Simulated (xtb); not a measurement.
# Frequency calculation of C4H12GaN (part 1 of 2)

- system: C4H12GaN (GaMe2(NMe2))
- method: GFN2-xTB (xtb 6.7.1)

The geometry was optimised with GFN2-xTB.

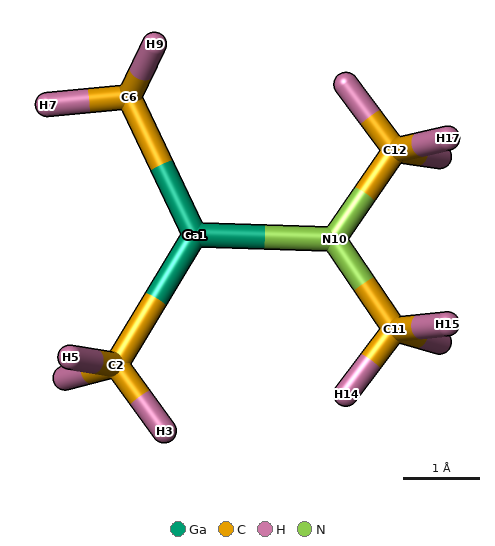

*The structure (stick view, seen at a tilt; atoms are numbered from 1 in the order of the input). Sticks mark near contacts.*

Bond lengths as drawn: C–Ga 2.04 Å, C–H 1.09 to 1.10 Å, C–N 1.45 Å and Ga–N 1.85 Å.

### Input (input.xyz)
```
18
C4H12GaN
Ga     0.46537500     0.73252300    -0.00867600
C      2.47067500     0.69601500    -0.37623700
H      2.85876600    -0.30252400    -0.58270700
H      3.01040200     1.10336700     0.48300500
H      2.69708400     1.33667100    -1.23292300
C     -0.59534800     2.43602300     0.36021100
H      0.07792300     3.29596700     0.32300000
H     -1.06387900     2.41593400     1.34712600
H     -1.38330700     2.59106400    -0.38072600
N     -0.48826400    -0.85805900    -0.00014700
C      0.07333600    -2.17312500    -0.23583000
C     -1.91541100    -0.91755800     0.24995800
H     -0.07998200    -2.83269600     0.62916000
H      1.14607600    -2.08145700    -0.41654900
H     -0.38854000    -2.65317400    -1.10934500
H     -2.29264200     0.09321600     0.42228900
H     -2.45219500    -1.35123800    -0.60468700
H     -2.14007900    -1.53096000     1.13306800
```

### File .CHRG
```
0
```

### File .UHF
```
0
```

### File xtb.inp
```
$hess
   step=0.005
$end
```

Run on 1 thread of Intel Xeon @ 2.70GHz, 189 GiB of memory available, shared host.

Launched with:
```bash
xtb input.xyz --hess -I xtb.inp -P 1 | tee input.out
```

### Output
```
* xtb version 6.7.1
   ID    Z sym.   atoms
    1   31 Ga     1
    2    6 C      2, 6, 11, 12
    3    1 H      3-5, 7-9, 13-18
    4    7 N      10

           -------------------------------------------------
          |                Calculation Setup                |
           -------------------------------------------------

          program call               : xtb input.xyz --hess -I xtb.inp -P 1
          coordinate file            : input.xyz
          omp threads                :                     1

           -------------------------------------------------
          |                 G F N 2 - x T B                 |
           -------------------------------------------------

      * Hamiltonian:
        H0-scaling (s, p, d)           1.850000    2.230000    2.230000
        zeta-weighting                 0.500000
      * Dispersion:
        s8                             2.700000
        a1                             0.520000
        a2                             5.000000
        s9                             5.000000
      * Repulsion:
        kExp                           1.500000    1.000000
        rExp                           1.000000
      * Coulomb:
        alpha                          2.000000
        third order                    shell-resolved
        anisotropic                    true
        a3                             3.000000
        a5                             4.000000
        cn-shift                       1.200000
        cn-exp                         4.000000
        max-rad                        5.000000

          ...................................................
          :                      SETUP                      :
          :.................................................:
          :  # basis functions                  42          :
          :  # atomic orbitals                  41          :
          :  # shells                           25          :
          :  # electrons                        36          :
          :  max. iterations                   250          :
          :  Hamiltonian                  GFN2-xTB          :
          :  restarted?                      false          :
          :  GBSA solvation                  false          :
          :  PC potential                    false          :
          :  electronic temp.          300.0000000     K    :
          :  accuracy                    1.0000000          :
          :  -> integral cutoff          0.2500000E+02      :
          :  -> integral neglect         0.1000000E-07      :
          :  -> SCF convergence          0.1000000E-05 Eh   :
          :  -> wf. convergence          0.1000000E-03 e    :
          :  Broyden damping             0.4000000          :
          :  net charge                          0          :
          :  unpaired electrons                  0          :
          ...................................................

 iter      E             dE          RMSdq      gap      omega  full diag
   1    -18.9676503 -0.189677E+02  0.946E+00    3.40       0.0  T
   2    -18.9972928 -0.296424E-01  0.561E+00    3.37       1.0  T
   3    -18.9969332  0.359552E-03  0.174E+00    2.97       1.0  T
   4    -18.9993770 -0.244379E-02  0.344E-01    3.07       1.0  T
   5    -18.9995850 -0.207985E-03  0.124E-01    3.14       1.0  T
   6    -18.9996048 -0.198028E-04  0.766E-02    3.12       1.0  T
   7    -18.9996087 -0.387792E-05  0.221E-02    3.13       1.1  T
   8    -18.9996090 -0.332746E-06  0.528E-03    3.14       4.5  T
   9    -18.9996090 -0.217913E-07  0.371E-03    3.13       6.4  T
  10    -18.9996090 -0.756414E-08  0.126E-03    3.13      18.7  T
  11    -18.9996090 -0.351010E-08  0.359E-04    3.14      65.6  T
  12    -18.9996090 -0.373536E-09  0.785E-05    3.14     300.4  T

   *** convergence criteria satisfied after 12 iterations ***

         #    Occupation            Energy/Eh            Energy/eV
      -------------------------------------------------------------
         1        2.0000           -0.6136566             -16.6984
       ...           ...                  ...                  ...
        12        2.0000           -0.4668769             -12.7044
        13        2.0000           -0.4663819             -12.6909
        14        2.0000           -0.4590432             -12.4912
        15        2.0000           -0.4403841             -11.9835
        16        2.0000           -0.3974927             -10.8163
        17        2.0000           -0.3839845             -10.4487
        18        2.0000           -0.3291133              -8.9556 (HOMO)
        19                         -0.2138987              -5.8205 (LUMO)
        20                         -0.1230510              -3.3484
        21                          0.0098670               0.2685
        22                          0.0452647               1.2317
        23                          0.0518328               1.4104
       ...                                ...                  ...
        41                          1.3268773              36.1062
      -------------------------------------------------------------
                  HL-Gap            0.1152146 Eh            3.1351 eV
             Fermi-level           -0.2715060 Eh           -7.3881 eV

 SCC (total)                   0 d,  0 h,  0 min,  0.011 sec
 SCC setup                      ...        0 min,  0.000 sec (  1.023%)
 Dispersion                     ...        0 min,  0.000 sec (  0.875%)
 classical contributions        ...        0 min,  0.000 sec (  0.264%)
 integral evaluation            ...        0 min,  0.002 sec ( 13.731%)
 iterations                     ...        0 min,  0.006 sec ( 50.482%)
 molecular gradient             ...        0 min,  0.004 sec ( 32.271%)
 printout                       ...        0 min,  0.000 sec (  1.225%)

         :::::::::::::::::::::::::::::::::::::::::::::::::::::
         ::                     SUMMARY                     ::
         :::::::::::::::::::::::::::::::::::::::::::::::::::::
         :: total energy             -18.766203685298 Eh    ::
         :: gradient norm              0.000057129710 Eh/a0 ::
         :: HOMO-LUMO gap              3.135148923731 eV    ::
         ::.................................................::
         :: SCC energy               -18.999550524836 Eh    ::
         :: -> isotropic ES            0.022779173598 Eh    ::
         :: -> anisotropic ES          0.005300647260 Eh    ::
         :: -> anisotropic XC          0.011962614770 Eh    ::
         :: -> dispersion             -0.010337465683 Eh    ::
         :: repulsion energy           0.233346839538 Eh    ::
         :: add. restraining           0.000000000000 Eh    ::
         :: total charge              -0.000000000000 e     ::
         :::::::::::::::::::::::::::::::::::::::::::::::::::::

           -------------------------------------------------
          |                Numerical Hessian                |
           -------------------------------------------------
step length          :   0.00500
SCC accuracy         :   0.30000
Hessian scale factor :   1.00000
frozen atoms in %    :   0.00000    0
RMS gradient         :   0.00006
estimated CPU  time      0.02 min

writing file <hessian>.

 projected vibrational frequencies (cm⁻¹)
eigval :       -0.00    -0.00    -0.00     0.00     0.00     0.00
eigval :      -58.50    54.03    95.73   108.08   124.87   133.47
eigval :      144.26   213.83   237.60   267.94   295.04   448.04
eigval :      509.76   517.24   588.90   603.63   629.90   669.05
eigval :      962.58  1045.51  1091.91  1118.13  1171.58  1233.14
eigval :     1258.08  1267.28  1406.27  1413.82  1438.01  1447.17
eigval :     1451.40  1453.84  1466.63  1472.08  1501.56  1507.96
eigval :     2855.39  2857.01  2886.61  2893.59  2939.08  2942.23
eigval :     2948.25  2948.81  2951.07  2959.11  2963.05  2972.62
           -------------------------------------------------
          |                Property Printout                |
           -------------------------------------------------

    * Orbital Energies and Occupations

         #    Occupation            Energy/Eh            Energy/eV
      -------------------------------------------------------------
         1        2.0000           -0.6136568             -16.6985
       ...           ...                  ...                  ...
         6        2.0000           -0.5210315             -14.1780
         7        2.0000           -0.4959115             -13.4944
         8        2.0000           -0.4926999             -13.4070
         9        2.0000           -0.4829390             -13.1414
        10        2.0000           -0.4680672             -12.7368
        11        2.0000           -0.4671197             -12.7110
        12        2.0000           -0.4668769             -12.7044
        13        2.0000           -0.4663819             -12.6909
        14        2.0000           -0.4590435             -12.4912
        15        2.0000           -0.4403842             -11.9835
        16        2.0000           -0.3974928             -10.8163
        17        2.0000           -0.3839845             -10.4487
        18        2.0000           -0.3291135              -8.9556 (HOMO)
        19                         -0.2138986              -5.8205 (LUMO)
        20                         -0.1230509              -3.3484
        21                          0.0098670               0.2685
        22                          0.0452647               1.2317
        23                          0.0518327               1.4104
        24                          0.0792397               2.1562
        25                          0.0937629               2.5514
        26                          0.1218325               3.3152
        27                          0.1417787               3.8580
        28                          0.1645662               4.4781
        29                          0.1789352               4.8691
       ...                                ...                  ...
        41                          1.3268774              36.1062
      -------------------------------------------------------------
                  HL-Gap            0.1152149 Eh            3.1352 eV
             Fermi-level           -0.2715061 Eh           -7.3881 eV

     #   Z          covCN         q      C6AA      α(0)
     1  31 Ga       2.570     0.018   218.317    33.135
     2   6 C        3.625    -0.148    23.859     7.038
     3   1 H        0.924     0.064     2.157     2.297
     4   1 H        0.924     0.057     2.239     2.340
     5   1 H        0.924     0.057     2.240     2.340
     6   6 C        3.625    -0.150    23.893     7.043
     7   1 H        0.924     0.055     2.254     2.348
     8   1 H        0.924     0.059     2.205     2.322
     9   1 H        0.924     0.060     2.205     2.322
    10   7 N        2.621    -0.225    25.924     7.562
    11   6 C        3.720    -0.017    21.002     6.546
    12   6 C        3.729    -0.019    21.017     6.545
    13   1 H        0.923     0.022     2.699     2.569
    14   1 H        0.924     0.047     2.351     2.398
    15   1 H        0.923     0.022     2.700     2.570
    16   1 H        0.924     0.053     2.288     2.366
    17   1 H        0.923     0.023     2.690     2.565
    18   1 H        0.923     0.023     2.690     2.565

 Mol. C6AA /au·bohr⁶  :       3208.240127
 Mol. C8AA /au·bohr⁸  :     116502.216697
 Mol. α(0) /au        :         96.870101

Wiberg/Mayer (AO) data.
largest (>0.10) Wiberg bond orders for each atom

 ---------------------------------------------------------------------------
     #   Z sym  total        # sym  WBO       # sym  WBO       # sym  WBO
```
